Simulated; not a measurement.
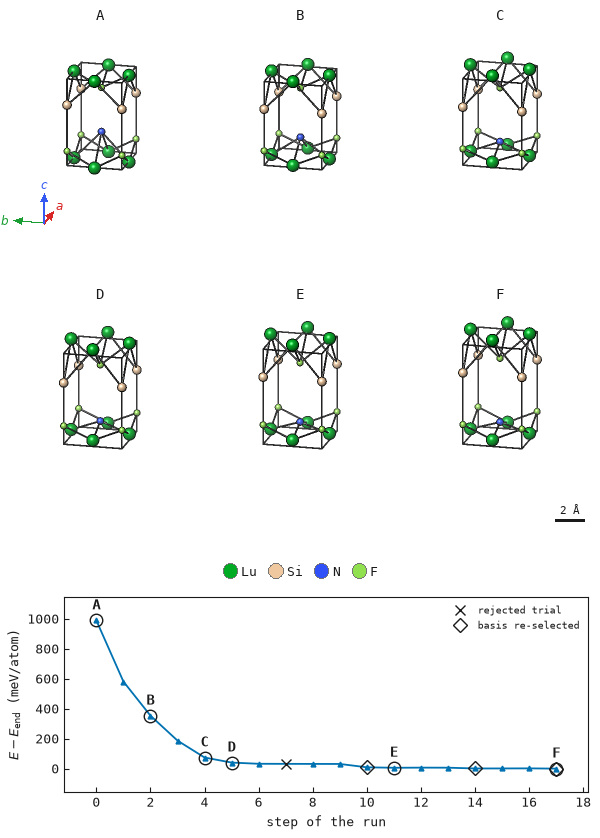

Frames of a relaxation of solid Lu₂SiNF₂ (a generated structure, set up in P4mm) (coarse preliminary run), marked on the history of the run. A ball-and-stick model of the cell of the calculation, seen from a free direction.

All numbers below come from DFT PBE, scalar-relativistic, plane waves, PAW.

The input:
```yaml
crystal:
  lattice:
    - [3.96709969, 0.0, 0.0]
    - [0.0, 3.96709969, 0.0]
    - [0.0, 0.0, 6.35626848]
  atoms:
    - { symbol: Lu, position: [0.5, 0.0, 0.99462003] }
    - { symbol: Lu, position: [0.0, 0.5, 0.99462003] }
    - { symbol: Si, position: [0.0, 0.0, 0.69730401] }
    - { symbol: "N", position: [0.5, 0.5, 0.320324] }
    - { symbol: F, position: [0.5, 0.5, 0.82874799] }
    - { symbol: F, position: [0.0, 0.0, 0.16438399] }
basis:
  ecutwfc: 420
kpoints:
  mp_grid: { grid: [4, 4, 4] }
hamiltonian:
  xc: pbe
scf:
  occupations: { method: gaussian, width: 0.1 }
  lower_state_search: "off"
output:
  forces: true
  stress: true
  eigenvalues: true
relax:
  adjacent_minimum: "off"
  f_tol: 0.04
  max_steps: 70
  cell: { stress_tol: 0.4 }
```

Run as
```bash
dft run input.yaml --threads 1 --pin off --max-ram 2560MiB --backend cpu --events-out ev --progress --plain --runs-dir out
```

Question: What happens along the run?

Answer: After 13 accepted moves (17 points after the start) the energy has fallen by 989 meV per atom. The largest force component goes from 3 to 0.037 eV/Å. Pressure: 14.54 GPa at the start and 0.04 GPa at the end. The line search rejected the trial step at point 7 of the run, counted from 0. At 3 points the geometry stayed and the basis and grid were re-selected for the new cell (energy shift of 22.3 meV per atom at most each time). The atom that moves furthest relative to the cell is N4 (1.20 Å along −c). By element the largest moves are N 1.20 Å, Lu 0.52 Å, F 0.24 Å, Si 0.15 Å. Cell: a = b 3.967 → 4.263 Å (+7.5 %), c 6.356 → 7.297 Å (+14.8 %). Volume +32.6 %. Near-neighbour distances that change, for instance: Lu1–F5 2.246 → 2.898 Å, Lu1–N4 2.867 → 2.230 Å, Lu1–Si3 2.740 → 3.321 Å, Lu1–Lu2 2.805 → 3.014 Å. Among the angles between lasting bonds that change: Lu1–N4–Lu1 87.5° → 145.9°, Lu1–F5–Lu1 124.0° → 94.7°, Lu1–N4–Lu2 58.6° → 85.1°. The space group stays P4mm (No. 99). Energy changes below include the shifts from bases selected anew. From step 0 to 2: N4 moves most (0.38 Å), volume +7.0 %, energy −636 meV per atom. From step 2 to 4: N4 moves most (0.39 Å), volume +7.9 %, energy −279 meV per atom. From step 4 to 5: F5 moves most (0.11 Å), volume +2.1 %, energy −33.8 meV per atom. From step 5 to 11: Si3 moves most (0.21 Å), volume +6.7 %, energy −34.7 meV per atom. From step 11 to 17: Si3 moves most (0.08 Å), volume +5.5 %, energy −5.7 meV per atom.

```
step  E − E(0), meV/atom  largest force component, eV/Å  pressure, GPa  volume, Å³/atom                      note
   0                0.00                         2.9830          14.54           16.672                          
   1             -407.80                         3.5937           5.14           17.590                          
   2             -635.58                         3.1955           3.42           17.833                          
   3             -802.05                         1.6229           3.50           18.027                          
   4             -914.92                         0.7914           0.11           19.239                          
   5             -948.71                         0.3540           0.47           19.637                          
   6             -956.80                         0.1533           0.57           19.955                          
   7             -955.98                         0.2588          -0.73           20.207                  rejected
   8             -957.69                         0.0906           0.05           20.017                          
   9             -957.95                         0.0076          -0.03           20.049                          
  10             -980.26                         0.0154           1.58           20.049  same geometry, new basis
  11             -983.41                         0.1169           0.46           20.957                          
  12             -982.50                         0.0540           0.02           21.548                          
  13             -982.88                         0.0070           0.03           21.467                          
  14             -988.09                         0.0063           0.16           21.467  same geometry, new basis
  15             -987.92                         0.0589          -0.03           21.843                          
  16             -987.43                         0.0379          -0.01           22.103                          
  17             -989.10                         0.0371           0.04           22.103  same geometry, new basis
```

Limits of the set-up: the k-point mesh may be coarse for a cell with partly filled bands.

Timing: the PBE cell relaxation behind this (6 atoms in its input) took 1.9 min (wall time) on one thread of Intel Xeon 6975P-C (Granite Rapids), with a peak memory of 0.47 GiB. The host was shared with other jobs. The program was a development build.
